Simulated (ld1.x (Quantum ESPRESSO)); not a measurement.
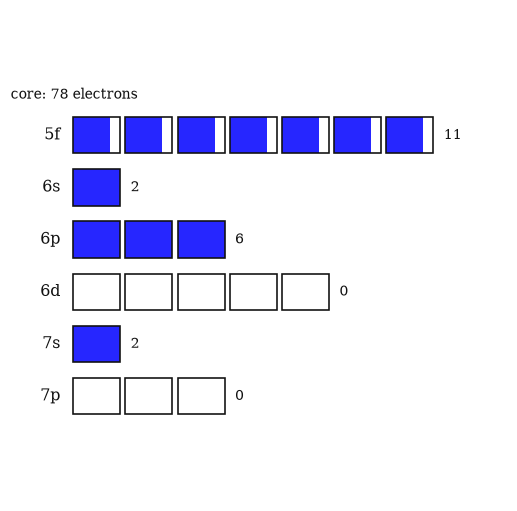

Figure 1. The valence shells of the reference configuration: a box for each of the 2l + 1 orbitals, shaded by the share of the shell that is filled, with the electron count at the right.

# Es: pseudopotential generation

- system: einsteinium (Es, Z = 99), core [Xe] 4f14 5d10, reference valence 5f11 6s2 6p6 6d0 7s2 7p0, valence charge 21.
- method: ultrasoft potential, Wu–Cohen, fully relativistic, made with ld1.x (Quantum ESPRESSO) 7.5

## The input
```
 &input
   title='Es', zed=99., rel=2, dft='WC', iswitch=3,
   config='[Rn] 5f11 6d0 7s2 7p0', rel_dist='average',
   nld=7, rlderiv=3.25, eminld=-6.0, emaxld=5.0, deld=0.02
 /
 &inputp
   pseudotype=3, tm=.true., lloc=-2, rcloc=1.90,
   nlcc=.false.,
   which_augfun='PSQ', rmatch_augfun=1.12,
   file_pseudopw='Es.UPF', file_wfcaegen='ae.wfc', file_wfcncgen='nc.wfc', file_beta='beta', file_chi='chi', file_wfcusgen='us.wfc'
 /
8
6S  1  0   2.00   0.00  1.70  2.06  0.0
7S  2  0   2.00   0.00  1.70  2.06  0.0
6P  2  1   6.00   0.00  2.74  2.98  0.0
7P  3  1   0.00   0.00  2.74  2.98  0.0
6D  3  2   0.00   0.00  2.44  2.58  0.0
6D  3  2   0.00   4.75  2.44  2.58  0.0
5F  4  3  11.00   0.00  1.22  1.56  0.0
5F  4  3   0.00   4.20  1.22  1.56  0.0
 &test
   configts(1)='5f11 6s2 6p6 6d0 7s2 7p0'
 /
```

Run as:
```bash
ld1.x < Es.in > Es.out
```

## Log
```
     Program LD1 v.7.5
 classical turning point too close to mesh           7           0          -1
 classical turning point too close to mesh           7           1           1
 classical turning point too close to mesh           7           1          -2
     --------------------------- All-electron run ----------------------------

     Es
     dirac relativistic calculation

     atomic number is 99.00
     dft =WC   lsd =0 sic =0 latt =0  beta=0.20 tr2=1.0E-14
     Exchange-correlation= WC
                           (   1   4  11   4   0   0   0)
     mesh =1297 r(mesh) =  99.97100 a.u. xmin = -7.00 dx = 0.01250
     1 Ry =  13.60569312 eV, c = 137.03599908

     n l j   nl                  e(Ry)          e(Ha)          e(eV)
     Spin orbit split results
     1 0 0.5 1S 1( 2.00)    -10213.4819     -5106.7409   -138961.4999
     2 0 0.5 2S 1( 2.00)     -1962.4625      -981.2312    -26700.6622
     2 1 0.5 2P 1( 2.00)     -1895.7543      -947.8771    -25793.0512
     2 1 1.5 2P 1( 4.00)     -1487.2478      -743.6239    -20235.0375
     3 0 0.5 3S 1( 2.00)      -506.5605      -253.2802     -6892.1066
     3 1 0.5 3P 1( 2.00)      -476.4151      -238.2076     -6481.9581
     3 1 1.5 3P 1( 4.00)      -380.4702      -190.2351     -5176.5602
     4 0 0.5 4S 1( 2.00)      -134.3141       -67.1570     -1827.4360
     4 1 0.5 4P 1( 2.00)      -120.4799       -60.2399     -1639.2123
     4 1 1.5 4P 1( 4.00)       -94.5515       -47.2757     -1286.4382
     3 2 1.5 3D 1( 4.00)      -334.5161      -167.2580     -4551.3232
     3 2 2.5 3D 1( 6.00)      -315.9738      -157.9869     -4299.0432
     5 0 0.5 5S 1( 2.00)       -30.6826       -15.3413      -417.4580
     5 1 0.5 5P 1( 2.00)       -25.0317       -12.5158      -340.5731
     5 1 1.5 5P 1( 4.00)       -18.3701        -9.1851      -249.9385
     4 2 1.5 4D 1( 4.00)       -73.1091       -36.5546      -994.7003
     4 2 2.5 4D 1( 6.00)       -68.4899       -34.2450      -931.8527
     6 0 0.5 6S 1( 2.00)        -4.2527        -2.1264       -57.8616
     5 2 1.5 5D 1( 4.00)       -10.2041        -5.1020      -138.8337
     5 2 2.5 5D 1( 6.00)        -9.2186        -4.6093      -125.4260
     4 3 2.5 4F 1( 6.00)       -40.2333       -20.1167      -547.4025
     4 3 3.5 4F 1( 8.00)       -38.9588       -19.4794      -530.0611
     6 1 0.5 6P 1( 2.00)        -2.5925        -1.2962       -35.2723
     6 1 1.5 6P 1( 4.00)        -1.5811        -0.7905       -21.5116
     5 3 2.5 5F 1( 4.71)        -0.3970        -0.1985        -5.4016
     5 3 3.5 5F 1( 6.29)        -0.2662        -0.1331        -3.6215
     6 2 1.5 6D 1( 0.00)        -0.0678        -0.0339        -0.9224
     6 2 2.5 6D 1( 0.00)        -0.0386        -0.0193        -0.5251
     7 0 0.5 7S 1( 2.00)        -0.2981        -0.1490        -4.0554
     7 1 0.5 7P 1( 0.00)        -0.0926        -0.0463        -1.2605
     7 1 1.5 7P 1( 0.00)        -0.0492        -0.0246        -0.6688
     Averaged results
     1 0     1S 1( 2.00)    -10213.4819     -5106.7409   -138961.4999
     2 0     2S 1( 2.00)     -1962.4625      -981.2312    -26700.6622
     2 1     2P 1( 6.00)     -1623.4167      -811.7083    -22087.7088
     3 0     3S 1( 2.00)      -506.5605      -253.2802     -6892.1066
     3 1     3P 1( 6.00)      -412.4518      -206.2259     -5611.6928
     4 0     4S 1( 2.00)      -134.3141       -67.1570     -1827.4360
     4 1     4P 1( 6.00)      -103.1943       -51.5971     -1404.0296
     3 2     3D 1(10.00)      -323.3907      -161.6954     -4399.9552
     5 0     5S 1( 2.00)       -30.6826       -15.3413      -417.4580
     5 1     5P 1( 6.00)       -20.5906       -10.2953      -280.1500
     4 2     4D 1(10.00)       -70.3376       -35.1688      -956.9917
     6 0     6S 1( 2.00)        -4.2527        -2.1264       -57.8616
     5 2     5D 1(10.00)        -9.6128        -4.8064      -130.7891
     4 3     4F 1(14.00)       -39.5050       -19.7525      -537.4932
     6 1     6P 1( 6.00)        -1.9182        -0.9591       -26.0985
     5 3     5F 1(11.00)        -0.3222        -0.1611        -4.3844
     6 2     6D 1( 0.00)        -0.0503        -0.0251        -0.6841
     7 0     7S 1( 2.00)        -0.2981        -0.1490        -4.0554
     7 1     7P 1( 0.00)        -0.0637        -0.0318        -0.8660

     final scf error:  6.3E-15 reached in  36 iterations

     Etot =  -68010.177817 Ry,  -34005.088908 Ha, -925325.608612 eV

     Ekin =   87528.835294 Ry,   43764.417647 Ha, 1190890.472425 eV
     Encl = -179531.444140 Ry,  -89765.722070 Ha,-2442649.734892 eV
     Eh   =   25089.734334 Ry,   12544.867167 Ha,  341363.225893 eV
     Exc  =   -1097.303305 Ry,    -548.651653 Ha,  -14929.572037 eV

     normalization and overlap integrals

     s(1S/1S) =  1.000000  <r> =   0.0122  <r2> =    0.0002  r(max) =   0.0070
     s(2S/2S) =  1.000000  <r> =   0.0502  <r2> =    0.0031  r(max) =   0.0431
     s(2P/2P) =  1.000000  <r> =   0.0402  <r2> =    0.0021  r(max) =   0.0307
     s(2P/2P) =  1.000000  <r> =   0.0515  <r2> =    0.0032  r(max) =   0.0400
     s(3S/3S) =  1.000000  <r> =   0.1313  <r2> =    0.0199  r(max) =   0.1231
     s(3P/3P) =  1.000000  <r> =   0.1228  <r2> =    0.0178  r(max) =   0.1127
     s(3P/3P) =  1.000000  <r> =   0.1430  <r2> =    0.0238  r(max) =   0.1326
     s(4S/4S) =  1.000000  <r> =   0.2835  <r2> =    0.0909  r(max) =   0.2705
     s(4P/4P) =  1.000000  <r> =   0.2808  <r2> =    0.0899  r(max) =   0.2671
     s(4P/4P) =  1.000000  <r> =   0.3194  <r2> =    0.1159  r(max) =   0.3027
     s(3D/3D) =  1.000000  <r> =   0.1227  <r2> =    0.0177  r(max) =   0.1020
     s(3D/3D) =  1.000000  <r> =   0.1285  <r2> =    0.0193  r(max) =   0.1059
     s(5S/5S) =  1.000000  <r> =   0.5778  <r2> =    0.3735  r(max) =   0.5515
     s(5P/5P) =  1.000000  <r> =   0.5961  <r2> =    0.3994  r(max) =   0.5655
     s(5P/5P) =  1.000000  <r> =   0.6774  <r2> =    0.5154  r(max) =   0.6407
     s(4D/4D) =  1.000000  <r> =   0.3133  <r2> =    0.1131  r(max) =   0.2915
     s(4D/4D) =  1.000000  <r> =   0.3244  <r2> =    0.1210  r(max) =   0.2989
     s(6S/6S) =  1.000000  <r> =   1.2786  <r2> =    1.8299  r(max) =   1.1675
     s(5D/5D) =  1.000000  <r> =   0.7427  <r2> =    0.6267  r(max) =   0.6821
     s(5D/5D) =  1.000000  <r> =   0.7706  <r2> =    0.6749  r(max) =   0.6993
     s(4F/4F) =  1.000000  <r> =   0.3076  <r2> =    0.1101  r(max) =   0.2509
     s(4F/4F) =  1.000000  <r> =   0.3129  <r2> =    0.1138  r(max) =   0.2573
     s(6P/6P) =  1.000000  <r> =   1.4311  <r2> =    2.3112  r(max) =   1.2584
     s(6P/6P) =  1.000000  <r> =   1.7207  <r2> =    3.3580  r(max) =   1.4805
     s(5F/5F) =  1.000000  <r> =   1.1408  <r2> =    1.6363  r(max) =   0.8436
     s(5F/5F) =  1.000000  <r> =   1.1938  <r2> =    1.8237  r(max) =   0.8542
     s(6D/6D) =  1.000000  <r> =   3.6474  <r2> =   17.1367  r(max) =   2.2646
     s(6D/6D) =  1.000000  <r> =   4.2361  <r2> =   23.5540  r(max) =   2.5342
     s(7S/7S) =  1.000000  <r> =   3.8539  <r2> =   16.9226  r(max) =   3.2136
     s(7P/7P) =  1.000000  <r> =   5.3978  <r2> =   34.0130  r(max) =   4.2840
     s(7P/7P) =  1.000000  <r> =   6.7659  <r2> =   53.6616  r(max) =   5.1675

     ------------------------ End of All-electron run ------------------------

     --------------------- Generating US pseudopotential ---------------------

      Generating local potential from pseudized AE potential:
      Matching radius rcloc =   1.9000
      Enforcing V''(0)=0 (lloc=-2)

      Local pseudo, rcloc= 1.877 Estimated cut-off energy=     9.20 Ry

     Fully relativistic calculation: |psi|^2

     Wfc 6S LC norm =  0.99961027 SC norm =  0.00038973 missing  0.00000001

     Wfc 7S LC norm =  0.99996318 SC norm =  0.00003499 missing  0.00000183

     Wfc 6P LC norm =  0.99969187 SC norm =  0.00030811 missing  0.00000002

     Wfc 6P LC norm =  0.99978963 SC norm =  0.00021010 missing  0.00000027

     Wfc 7P LC norm =  0.99998278 SC norm =  0.00001693 missing  0.00000029

     Wfc 7P LC norm =  0.99998893 SC norm =  0.00000935 missing  0.00000172

     Wfc 6D LC norm =  0.99995072 SC norm =  0.00004910 missing  0.00000018

     Wfc 6D LC norm =  0.99996314 SC norm =  0.00003299 missing  0.00000386

     Wfc 5F LC norm =  0.99951089 SC norm =  0.00048911 missing  0.00000000

     Wfc 5F LC norm =  0.99954083 SC norm =  0.00045893 missing  0.00000024
      Wfc-us  6S rcutus= 2.075  Estimated cut-off energy=    12.98 Ry
      Wfc-us  7S rcutus= 2.075  Estimated cut-off energy=    25.97 Ry
      Wfc-us  6P rcutus= 2.944  Estimated cut-off energy=    10.38 Ry
      Wfc-us  6P rcutus= 2.944  Estimated cut-off energy=     9.99 Ry
      Wfc-us  7P rcutus= 2.944  Estimated cut-off energy=     7.91 Ry
      Wfc-us  7P rcutus= 2.944  Estimated cut-off energy=    18.61 Ry
      Wfc-us  6D rcutus= 2.598  Estimated cut-off energy=    16.57 Ry
      Wfc-us  6D rcutus= 2.598  Estimated cut-off energy=    16.44 Ry
      Wfc-us  6D rcutus= 2.598  Estimated cut-off energy=    16.12 Ry
      Wfc-us  6D rcutus= 2.598  Estimated cut-off energy=    15.64 Ry
      Wfc-us  5F rcutus= 1.576  Estimated cut-off energy=    64.23 Ry
      Wfc-us  5F rcutus= 1.576  Estimated cut-off energy=    64.03 Ry
      Wfc-us  5F rcutus= 1.576  Estimated cut-off energy=    54.79 Ry
      Wfc-us  5F rcutus= 1.576  Estimated cut-off energy=    54.25 Ry

      Problem with multipole  9  2: 11  3 l3=  1      0.0000108

     Q pseudized with Bessel functions
     Expected ecutrho=     491.9815 due to l1=  2   l2=  3

     ------------------- End of pseudopotential generation -------------------

 classical turning point too close to mesh           7           0          -1
 classical turning point too close to mesh           7           1           1
 classical turning point too close to mesh           7           1          -2
     --------------------------- All-electron run ----------------------------

     Es
     dirac relativistic calculation

     atomic number is 99.00
     dft =WC   lsd =0 sic =0 latt =0  beta=0.20 tr2=1.0E-14
     Exchange-correlation= WC
                           (   1   4  11   4   0   0   0)
     mesh =1297 r(mesh) =  99.97100 a.u. xmin = -7.00 dx = 0.01250
     1 Ry =  13.60569312 eV, c = 137.03599908

     n l j   nl                  e(Ry)          e(Ha)          e(eV)
     Spin orbit split results
     1 0 0.5 1S 1( 2.00)    -10213.4819     -5106.7409   -138961.4999
     2 0 0.5 2S 1( 2.00)     -1962.4625      -981.2312    -26700.6622
     2 1 0.5 2P 1( 2.00)     -1895.7543      -947.8771    -25793.0512
     2 1 1.5 2P 1( 4.00)     -1487.2478      -743.6239    -20235.0375
     3 0 0.5 3S 1( 2.00)      -506.5605      -253.2802     -6892.1066
     3 1 0.5 3P 1( 2.00)      -476.4151      -238.2076     -6481.9581
     3 1 1.5 3P 1( 4.00)      -380.4702      -190.2351     -5176.5602
     4 0 0.5 4S 1( 2.00)      -134.3141       -67.1570     -1827.4360
     4 1 0.5 4P 1( 2.00)      -120.4799       -60.2399     -1639.2123
     4 1 1.5 4P 1( 4.00)       -94.5515       -47.2757     -1286.4382
     3 2 1.5 3D 1( 4.00)      -334.5161      -167.2580     -4551.3232
     3 2 2.5 3D 1( 6.00)      -315.9738      -157.9869     -4299.0432
     5 0 0.5 5S 1( 2.00)       -30.6826       -15.3413      -417.4580
     5 1 0.5 5P 1( 2.00)       -25.0317       -12.5158      -340.5731
     5 1 1.5 5P 1( 4.00)       -18.3701        -9.1851      -249.9385
     4 2 1.5 4D 1( 4.00)       -73.1091       -36.5546      -994.7003
     4 2 2.5 4D 1( 6.00)       -68.4899       -34.2450      -931.8527
     6 0 0.5 6S 1( 2.00)        -4.2527        -2.1264       -57.8616
     5 2 1.5 5D 1( 4.00)       -10.2041        -5.1020      -138.8337
     5 2 2.5 5D 1( 6.00)        -9.2186        -4.6093      -125.4260
     4 3 2.5 4F 1( 6.00)       -40.2333       -20.1167      -547.4025
     4 3 3.5 4F 1( 8.00)       -38.9588       -19.4794      -530.0611
     6 1 0.5 6P 1( 2.00)        -2.5925        -1.2962       -35.2723
     6 1 1.5 6P 1( 4.00)        -1.5811        -0.7905       -21.5116
     5 3 2.5 5F 1( 4.71)        -0.3970        -0.1985        -5.4016
     5 3 3.5 5F 1( 6.29)        -0.2662        -0.1331        -3.6215
     6 2 1.5 6D 1( 0.00)        -0.0678        -0.0339        -0.9224
     6 2 2.5 6D 1( 0.00)        -0.0386        -0.0193        -0.5251
     7 0 0.5 7S 1( 2.00)        -0.2981        -0.1490        -4.0554
     7 1 0.5 7P 1( 0.00)        -0.0926        -0.0463        -1.2605
     7 1 1.5 7P 1( 0.00)        -0.0492        -0.0246        -0.6688
     Averaged results
     1 0     1S 1( 2.00)    -10213.4819     -5106.7409   -138961.4999
     2 0     2S 1( 2.00)     -1962.4625      -981.2312    -26700.6622
     2 1     2P 1( 6.00)     -1623.4167      -811.7083    -22087.7088
     3 0     3S 1( 2.00)      -506.5605      -253.2802     -6892.1066
     3 1     3P 1( 6.00)      -412.4518      -206.2259     -5611.6928
     4 0     4S 1( 2.00)      -134.3141       -67.1570     -1827.4360
     4 1     4P 1( 6.00)      -103.1943       -51.5971     -1404.0296
     3 2     3D 1(10.00)      -323.3907      -161.6954     -4399.9552
     5 0     5S 1( 2.00)       -30.6826       -15.3413      -417.4580
     5 1     5P 1( 6.00)       -20.5906       -10.2953      -280.1500
     4 2     4D 1(10.00)       -70.3376       -35.1688      -956.9917
     6 0     6S 1( 2.00)        -4.2527        -2.1264       -57.8616
     5 2     5D 1(10.00)        -9.6128        -4.8064      -130.7891
     4 3     4F 1(14.00)       -39.5050       -19.7525      -537.4932
     6 1     6P 1( 6.00)        -1.9182        -0.9591       -26.0985
     5 3     5F 1(11.00)        -0.3222        -0.1611        -4.3844
     6 2     6D 1( 0.00)        -0.0503        -0.0251        -0.6841
     7 0     7S 1( 2.00)        -0.2981        -0.1490        -4.0554
     7 1     7P 1( 0.00)        -0.0637        -0.0318        -0.8660

     final scf error:  6.3E-15 reached in  36 iterations

     Etot =  -68010.177817 Ry,  -34005.088908 Ha, -925325.608612 eV

     Ekin =   87528.835294 Ry,   43764.417647 Ha, 1190890.472425 eV
     Encl = -179531.444140 Ry,  -89765.722070 Ha,-2442649.734892 eV
     Eh   =   25089.734334 Ry,   12544.867167 Ha,  341363.225893 eV
     Exc  =   -1097.303305 Ry,    -548.651653 Ha,  -14929.572037 eV

     normalization and overlap integrals

     s(1S/1S) =  1.000000  <r> =   0.0122  <r2> =    0.0002  r(max) =   0.0070
     s(2S/2S) =  1.000000  <r> =   0.0502  <r2> =    0.0031  r(max) =   0.0431
     s(2P/2P) =  1.000000  <r> =   0.0402  <r2> =    0.0021  r(max) =   0.0307
     s(2P/2P) =  1.000000  <r> =   0.0515  <r2> =    0.0032  r(max) =   0.0400
     s(3S/3S) =  1.000000  <r> =   0.1313  <r2> =    0.0199  r(max) =   0.1231
     s(3P/3P) =  1.000000  <r> =   0.1228  <r2> =    0.0178  r(max) =   0.1127
     s(3P/3P) =  1.000000  <r> =   0.1430  <r2> =    0.0238  r(max) =   0.1326
     s(4S/4S) =  1.000000  <r> =   0.2835  <r2> =    0.0909  r(max) =   0.2705
     s(4P/4P) =  1.000000  <r> =   0.2808  <r2> =    0.0899  r(max) =   0.2671
     s(4P/4P) =  1.000000  <r> =   0.3194  <r2> =    0.1159  r(max) =   0.3027
     s(3D/3D) =  1.000000  <r> =   0.1227  <r2> =    0.0177  r(max) =   0.1020
     s(3D/3D) =  1.000000  <r> =   0.1285  <r2> =    0.0193  r(max) =   0.1059
     s(5S/5S) =  1.000000  <r> =   0.5778  <r2> =    0.3735  r(max) =   0.5515
     s(5P/5P) =  1.000000  <r> =   0.5961  <r2> =    0.3994  r(max) =   0.5655
     s(5P/5P) =  1.000000  <r> =   0.6774  <r2> =    0.5154  r(max) =   0.6407
     s(4D/4D) =  1.000000  <r> =   0.3133  <r2> =    0.1131  r(max) =   0.2915
     s(4D/4D) =  1.000000  <r> =   0.3244  <r2> =    0.1210  r(max) =   0.2989
     s(6S/6S) =  1.000000  <r> =   1.2786  <r2> =    1.8299  r(max) =   1.1675
     s(5D/5D) =  1.000000  <r> =   0.7427  <r2> =    0.6267  r(max) =   0.6821
     s(5D/5D) =  1.000000  <r> =   0.7706  <r2> =    0.6749  r(max) =   0.6993
     s(4F/4F) =  1.000000  <r> =   0.3076  <r2> =    0.1101  r(max) =   0.2509
     s(4F/4F) =  1.000000  <r> =   0.3129  <r2> =    0.1138  r(max) =   0.2573
     s(6P/6P) =  1.000000  <r> =   1.4311  <r2> =    2.3112  r(max) =   1.2584
     s(6P/6P) =  1.000000  <r> =   1.7207  <r2> =    3.3580  r(max) =   1.4805
     s(5F/5F) =  1.000000  <r> =   1.1408  <r2> =    1.6363  r(max) =   0.8436
     s(5F/5F) =  1.000000  <r> =   1.1938  <r2> =    1.8237  r(max) =   0.8542
     s(6D/6D) =  1.000000  <r> =   3.6474  <r2> =   17.1367  r(max) =   2.2646
     s(6D/6D) =  1.000000  <r> =   4.2361  <r2> =   23.5540  r(max) =   2.5342
     s(7S/7S) =  1.000000  <r> =   3.8539  <r2> =   16.9226  r(max) =   3.2136
     s(7P/7P) =  1.000000  <r> =   5.3978  <r2> =   34.0130  r(max) =   4.2840
     s(7P/7P) =  1.000000  <r> =   6.7659  <r2> =   53.6616  r(max) =   5.1675

     ------------------------ End of All-electron run ------------------------

     Computing logarithmic derivative in   3.23377
     Message from routine run_pseudo:
     Warning: convergence not achieved
     Computing logarithmic derivative in   3.23377
     Computing the partial wave expansion
     R is outside the sphere for l=    0 j= 0.50
     R is outside the sphere for l=    0 j= 0.50
     R is outside the sphere for l=    1 j= 0.50
     R is outside the sphere for l=    1 j= 0.50
     R is outside the sphere for l=    1 j= 1.50
     R is outside the sphere for l=    1 j= 1.50
     R is outside the sphere for l=    2 j= 1.50
     R is outside the sphere for l=    2 j= 1.50
     R is outside the sphere for l=    2 j= 2.50
     R is outside the sphere for l=    2 j= 2.50
     R is outside the sphere for l=    3 j= 2.50
     R is outside the sphere for l=    3 j= 2.50
     R is outside the sphere for l=    3 j= 3.50
     R is outside the sphere for l=    3 j= 3.50

     ---------------------- Testing the pseudopotential ----------------------

     Es
     dirac relativistic calculation

     atomic number is 99.00   valence charge is 21.00
     dft =WC   lsd =0 sic =0 latt =0  beta=0.20 tr2=1.0E-14
     mesh =1297 r(mesh) =  99.97100 xmin = -7.00 dx = 0.01250

     n l  j  nl             e AE (Ry)       e PS (Ry)    De AE-PS (Ry)
     4 3 2.5 5F   1( 4.71)       -0.39701       -0.39701       -0.00000
     4 3 3.5 5F   1( 6.29)       -0.26617       -0.26618        0.00000
     1 0 0.5 6S   1( 2.00)       -4.25275       -4.25275       -0.00000
     2 1 0.5 6P   1( 2.00)       -2.59246       -2.59247        0.00000
     2 1 1.5 6P   1( 4.00)       -1.58107       -1.58107        0.00000
     3 2 1.5 6D   1( 0.00)       -0.06780       -0.06779       -0.00000
     3 2 2.5 6D   1( 0.00)       -0.03860       -0.03860        0.00000
     2 0 0.5 7S   1( 2.00)       -0.29807       -0.29807       -0.00000
     3 1 0.5 7P   1( 0.00)       -0.09265       -0.09265       -0.00000
     3 1 1.5 7P   1( 0.00)       -0.04915       -0.04915       -0.00000

     eps = 4.2E+02  iter =201

     Etot =  -68010.177817 Ry,  -34005.088908 Ha, -925325.608612 eV
     Etotps =  -285.751660 Ry,    -142.875830 Ha,   -3887.849396 eV

     Ekin =      85.056724 Ry,      42.528362 Ha,    1157.255685 eV
     Encl =    -606.784801 Ry,    -303.392400 Ha,   -8255.727789 eV
     Ehrt =     270.001396 Ry,     135.000698 Ha,    3673.556138 eV
     Ecxc =     -27.223336 Ry,     -13.611668 Ha,    -370.392354 eV
     Epseu=      -6.801644 Ry,      -3.400822 Ha,     -92.541077 eV

     ---------------------- End of pseudopotential test ----------------------
```

## What the run reported

```tsv
quantity	value
outcome	not converged
hardware	1 CPU thread, shared host
wall time	2.3 s
```

## What went wrong

The pseudo-atom did not reach self-consistency.
